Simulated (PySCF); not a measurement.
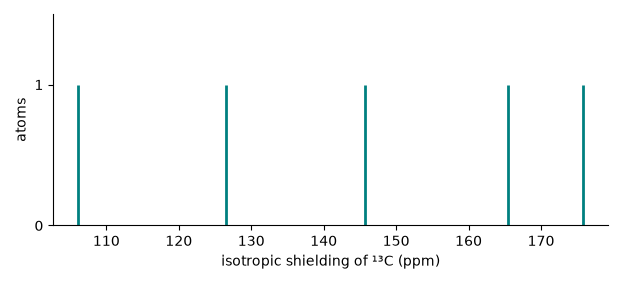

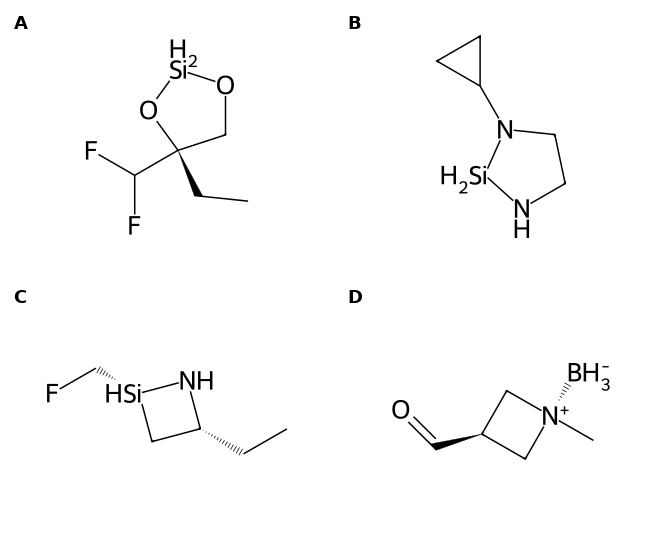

The sticks are computed shieldings of one of the molecules, for one fixed geometry (GFN2-xTB) with near-equal lines merged to their mean. Low shielding means a high chemical shift. Method: GIAO PBE0/pcSseg-1 NMR shielding, non-relativistic, gas phase (PySCF 2.14.0).

Match the spectrum to a structure.

Answer. C, `CC[C@@H]1C[Si@H](CF)N1`. Its 5 C atoms give lines at 106.1, 126.5, 145.6, 165.5, 175.7 ppm.

The geometry is semi-empirical. Around B, Si such bond lengths and angles can be off by a tenth of an ångström or more and by several degrees, and values that hang on the shape move with them.

Cost: 4 timed runs behind this (PBE0/pcSseg-1 NMR shielding; inputs of 20 atoms) took 93 s to 2.3 min of wall time each, on one thread of Intel Xeon at 2.5 GHz. The hosts were shared, so the times are rough.
